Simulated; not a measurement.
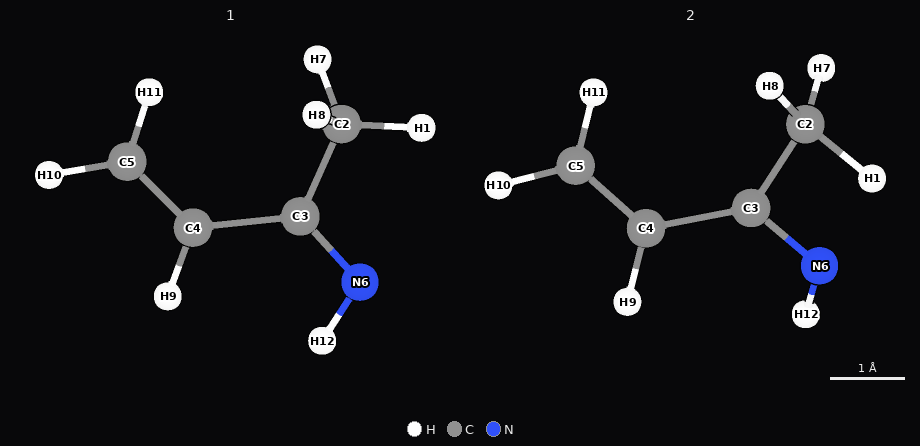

Two geometries of C4H7N (started from a transition state, displaced along its imaginary mode), drawn at one scale. One is the start of a relaxation, the other its converged end. The picture is a ball-and-stick view, seen at a tilt.

These are results of an electronic-structure code, RKS PBE0-D4/def2-TZVP, not measurements. (force threshold 0.005 eV/Å; at most 200 steps)

Q: Which one is relaxed?

A: Structure 1 is the relaxed one. The atom that moves furthest after the best rigid fit is H1 (0.71 Å). Largest moves by element: H 0.71 Å, N 0.24 Å, C 0.19 Å. Among the contacts that change: H1–C2 1.188 → 1.088 Å, C2–H8 1.119 → 1.093 Å, N6–H12 1.002 → 1.021 Å, C2–H7 1.106 → 1.093 Å. Bond angles that change, for instance: H1–C2–H8 139.8° → 109.2°, H1–C2–C3 80.0° → 109.2°, C2–C3–N6 104.1° → 118.6°. Among other motions, groups turn about C2–C3 by about 25°, C3–N6 by about 25°. The energy falls by 168.1 kJ/mol in 10 geometry steps. The largest force component goes from 2.3 to 0.0011 eV/Å.

Time and hardware: the PBE0-D4/def2-TZVP run behind this (12 atoms in its input) needed 30 s of wall time on 4 threads (processor not recorded). The program was a development build.
